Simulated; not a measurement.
# GeHIF radical: geometry optimisation

Aim: relax GeHIF radical at this level.

Program: an electronic-structure code. Level of theory: UKS PBE0-D4/def2-TZVP. These are calculated values, not measurements.

## 1. The system as given

SMILES `[F][GeH][I]`, 4 atoms, charge 0, spin multiplicity 2.

Atoms are counted from 1 here; the program's logs count them from 0.

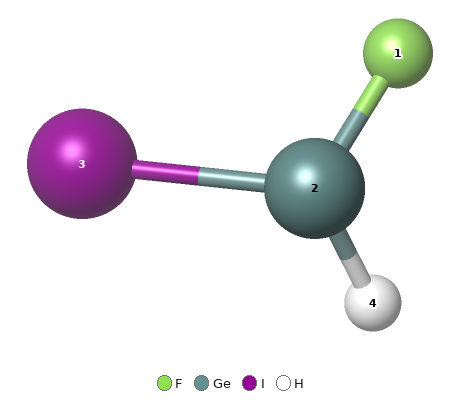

The starting geometry (fluorine green, germanium teal, iodine purple, hydrogen white); atoms are numbered from 1 in the order of the file.

As a file:

| atom | x (Å) | y (Å) | z (Å) |
| --- | --- | --- | --- |
| F1 | -1.49173 | -0.23023 | 0.79138 |
| Ge2 | 0.00580 | 0.52192 | 0.23228 |
| I3 | 1.82949 | -1.26656 | 0.23392 |
| H4 | -0.28797 | 0.91467 | -1.27788 |

## 2. Relaxation

Contents of input.yaml:

```yaml
crystal:
  periodic: [false, false, false]
  atoms:
    - { symbol: F, position_ang: [-1.491728, -0.230228, 0.791381] }
    - { symbol: Ge, position_ang: [0.005802, 0.521921, 0.232278] }
    - { symbol: I, position_ang: [1.829492, -1.266563, 0.233925] }
    - { symbol: H, position_ang: [-0.287966, 0.91467, -1.277884] }
magnetization:
  spin_polarized: true
  initial_magnetization: 1
basis:
  gaussian: { orbitals: def2-TZVP }
hamiltonian:
  xc: pbe0
  dispersion: d4
output:
  forces: true
relax:
  f_tol: 0.003
  max_steps: 120
```

Run with:

```console
> dft run input.yaml --threads 1 --pin off --max-ram 2560MiB --backend cpu --events-out ev --progress --plain --runs-dir out
```

The program printed:

```text
Warning: RAYON_NUM_THREADS=1 ignored (pool sized by the plan → 1); use --threads N
The last accepted step is kept in <dir> (removed where the run ends without a failure and the disk answers)
Engine: dft, aarch64-unknown-linux-gnu
Functional definition: PBE0
  parameter a = 0.25
  parameter kappa = 0.804
  parameter beta = 0.06672455060314922
  exchange = (1 - a)*pbe_x(kappa = kappa, mu = beta*pi^2/3) + a*exact_x
  correlation = pbe_c(beta = beta)
1019 factors; their error is unknown
mean field evaluation 1: about -67342.6361 eV, gradient 2.7e1 eV
mean field evaluation 2: about -67334.1291 eV, gradient 6.0e1 eV
mean field evaluation 4: about -67344.7724 eV, gradient 2.5e0 eV
mean field evaluation 8: about -67345.3504 eV, gradient 5.2e-1 eV
mean field evaluation 16: about -67345.3508 eV, gradient 1.2e-4 eV
mean field -67345.35081865 eV, -2474.8959942672 hartree, gradient 4.0e-5 eV, S^2 0.754631; 0 other end points of the search recorded, 0 dependent functions left out
the calculation of the forces begins
reference -67345.35084151 eV, -2474.8959951072 hartree; 34, 33 occupied and 101, 102 virtual orbitals, 1019 factors
relax step   1: F+E_penalty+E_count = -67345.42876471 eV  Δ(F+E_penalty+E_count) = +0.000e0 eV  max|allowed force component| = 5.700e-1 eV/Å  Δτ_max = 0.0000 Å  (31 SCF iters, accepted)
these checks for a lower state are left out or cut short: starts, cluster_reference, orbital_swaps, neighbouring_geometries, increment
1019 factors; their error is unknown
mean field -67345.37137658 eV, -2474.8967497572 hartree, gradient 1.9e-5 eV, S^2 0.754028; 0 other end points of the search recorded, 0 dependent functions left out
the calculation of the forces begins
reference -67345.37139943 eV, -2474.8967505967 hartree; 34, 33 occupied and 101, 102 virtual orbitals, 1019 factors
relax step   2: F+E_penalty+E_count = -67345.45004280 eV  Δ(F+E_penalty+E_count) = -2.128e-2 eV  max|allowed force component| = 3.628e-1 eV/Å  Δτ_max = 0.0532 Å  (35 SCF iters, accepted)
these checks for a lower state are left out or cut short: starts, cluster_reference, orbital_swaps, neighbouring_geometries, increment
1019 factors; their error is unknown
mean field evaluation 32: about -67345.3749 eV, gradient 2.1e-5 eV
mean field -67345.37489516 eV, -2474.8968790625 hartree, gradient 2.1e-5 eV, S^2 0.754048; 0 other end points of the search recorded, 0 dependent functions left out
the calculation of the forces begins
reference -67345.37491798 eV, -2474.8968799011 hartree; 34, 33 occupied and 101, 102 virtual orbitals, 1019 factors
relax step   3: F+E_penalty+E_count = -67345.45330301 eV  Δ(F+E_penalty+E_count) = -3.260e-3 eV  max|allowed force component| = 1.533e-1 eV/Å  Δτ_max = 0.0241 Å  (35 SCF iters, accepted)
these checks for a lower state are left out or cut short: starts, cluster_reference, orbital_swaps, neighbouring_geometries, increment
1019 factors; their error is unknown
mean field -67345.37537019 eV, -2474.8968965195 hartree, gradient 1.8e-5 eV, S^2 0.754062; 0 other end points of the search recorded, 0 dependent functions left out
the calculation of the forces begins
reference -67345.37539302 eV, -2474.8968973585 hartree; 34, 33 occupied and 101, 102 virtual orbitals, 1019 factors
relax step   4: F+E_penalty+E_count = -67345.45385381 eV  Δ(F+E_penalty+E_count) = -5.508e-4 eV  max|allowed force component| = 3.878e-2 eV/Å  Δτ_max = 0.0063 Å  (36 SCF iters, accepted)
these checks for a lower state are left out or cut short: starts, cluster_reference, orbital_swaps, neighbouring_geometries, increment
1019 factors; their error is unknown
mean field -67345.37522903 eV, -2474.8968913319 hartree, gradient 1.6e-5 eV, S^2 0.754019; 0 other end points of the search recorded, 0 dependent functions left out
the calculation of the forces begins
reference -67345.37525187 eV, -2474.8968921715 hartree; 34, 33 occupied and 101, 102 virtual orbitals, 1019 factors
relax step   5: F+E_penalty+E_count = -67345.45368264 eV  Δ(F+E_penalty+E_count) = +1.712e-4 eV  max|allowed force component| = 4.342e-2 eV/Å  Δτ_max = 0.0079 Å  (36 SCF iters, rejected (line search))
these checks for a lower state are left out or cut short: starts, cluster_reference, orbital_swaps, neighbouring_geometries, increment
1019 factors; their error is unknown
mean field -67345.37542907 eV, -2474.8968986833 hartree, gradient 1.6e-5 eV, S^2 0.754050; 0 other end points of the search recorded, 0 dependent functions left out
the calculation of the forces begins
reference -67345.37545191 eV, -2474.8968995226 hartree; 34, 33 occupied and 101, 102 virtual orbitals, 1019 factors
relax step   6: F+E_penalty+E_count = -67345.45392263 eV  Δ(F+E_penalty+E_count) = -6.882e-5 eV  max|allowed force component| = 1.097e-2 eV/Å  Δτ_max = 0.0024 Å  (36 SCF iters, accepted)
these checks for a lower state are left out or cut short: starts, cluster_reference, orbital_swaps, neighbouring_geometries, increment
1019 factors; their error is unknown
mean field -67345.37543152 eV, -2474.8968987735 hartree, gradient 1.7e-5 eV, S^2 0.754054; 0 other end points of the search recorded, 0 dependent functions left out
the calculation of the forces begins
reference -67345.37545436 eV, -2474.8968996128 hartree; 34, 33 occupied and 101, 102 virtual orbitals, 1019 factors
relax step   7: F+E_penalty+E_count = -67345.45392548 eV  Δ(F+E_penalty+E_count) = -2.841e-6 eV  max|allowed force component| = 5.065e-3 eV/Å  Δτ_max = 0.0006 Å  (36 SCF iters, accepted)
these checks for a lower state are left out or cut short: starts, cluster_reference, orbital_swaps, neighbouring_geometries, increment
1019 factors; their error is unknown
mean field evaluation 64: about -67345.3751 eV, gradient 5.0e-1 eV
mean field -67345.37543195 eV, -2474.8968987892 hartree, gradient 1.7e-5 eV, S^2 0.754053; 0 other end points of the search recorded, 0 dependent functions left out
the calculation of the forces begins
reference -67345.37545479 eV, -2474.8968996285 hartree; 34, 33 occupied and 101, 102 virtual orbitals, 1019 factors
relax step   8: F+E_penalty+E_count = -67345.45392642 eV  Δ(F+E_penalty+E_count) = -9.430e-7 eV  max|allowed force component| = 6.730e-4 eV/Å  Δτ_max = 0.0003 Å  (36 SCF iters, accepted)
1019 factors; their error is unknown
mean field -67345.37543195 eV, -2474.8968987892 hartree, gradient 1.7e-5 eV, S^2 0.754053; 1 other end points of the search recorded, 0 dependent functions left out
the calculation of the forces begins
reference -67345.37545479 eV, -2474.8968996285 hartree; 34, 33 occupied and 101, 102 virtual orbitals, 1019 factors
Total energy: -67345.45394926 eV, -2474.8997842470 hartree
Atom 0 at    -1.455319    -0.233920     0.778744 Å, force     0.000255     0.000220    -0.000183 eV/Å
Atom 1 at     0.013960     0.509520     0.211762 Å, force     0.000264    -0.000673    -0.000191 eV/Å
Atom 2 at     1.798398    -1.255989     0.249255 Å, force    -0.000446     0.000492     0.000041 eV/Å
Atom 3 at    -0.301439     0.920188    -1.260061 Å, force    -0.000073    -0.000039     0.000333 eV/Å
Dipole moment:     0.194706     0.286443    -0.145495 e Å
```

Run time: 84 s. Hardware: 1 thread of Arm Neoverse V1, shared host; peak memory 0.39 GiB.

The steps of the relaxation:

| step | energy from step 1 (eV) | largest force component (eV/Å) |
| --- | --- | --- |
| 1 | 0.0000 | 0.5700 |
| 2 | -0.0213 | 0.3628 |
| 3 | -0.0245 | 0.1533 |
| 4 | -0.0251 | 0.0388 |
| 5 | -0.0249 | 0.0434 |
| 6 | -0.0252 | 0.0110 |
| 7 | -0.0252 | 0.0051 |
| 8 | -0.0252 | 0.0007 |

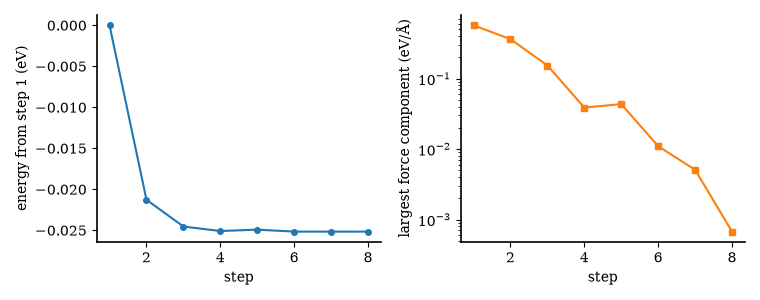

Energy and largest force along the relaxation.

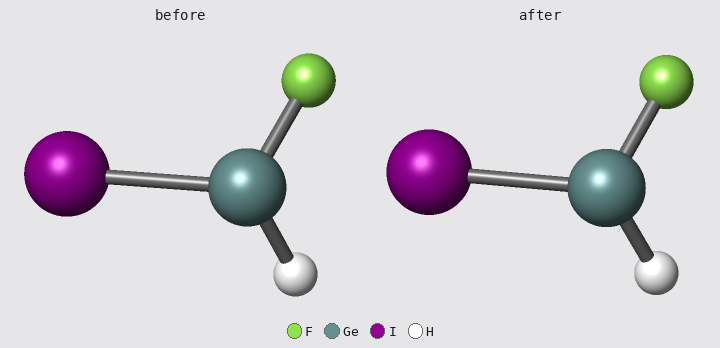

The geometry before (left) and after (right).

Bond lengths before and after, largest changes first:

| bond | before (Å) | after (Å) | change (Å) |
| --- | --- | --- | --- |
| Ge2–I3 | 2.554 | 2.511 | -0.044 |
| Ge2–H4 | 1.588 | 1.560 | -0.028 |
| F1–Ge2 | 1.767 | 1.742 | -0.025 |

## 3. Summary of results

| quantity | value |
| --- | --- |
| energy gained | 0.0252 eV |
| root mean square move | 0.032 Å |
| dipole moment | 1.80 D |

Bond lengths: F1–Ge2 1.742 Å, Ge2–I3 2.511 Å, Ge2–H4 1.560 Å. Angles: F1–Ge2–I3 107.1°, F1–Ge2–H4 104.4°, I3–Ge2–H4 110.1°. No frequencies were computed here.
